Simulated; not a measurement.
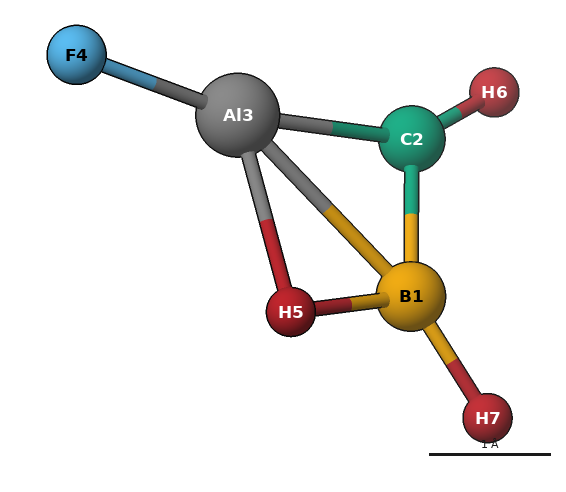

The view is orthographic, and the bar gives the scale. The geometry was computed by an optimisation with PBE0-D4/def2-TZVP. No frequency run is at hand to confirm it as a minimum.

Give an XYZ file in the frame of the picture: x to the right, y up, z towards the viewer, origin at the mean of the atomic positions.

```xyz
7
CH3AlBF
B    0.55  -0.77  -0.05
C    0.56   0.54  -0.72
Al  -0.88   0.74   0.33
F   -2.22   1.24   1.13
H   -0.44  -0.90   0.80
H    1.24   0.93  -1.45
H    1.19  -1.77  -0.04
```

Time and hardware: the PBE0-D4/def2-TZVP run behind this (7 atoms in its input) took 15 s on 2 threads of Arm Neoverse V2. The host was shared with other jobs. The program was a development build.
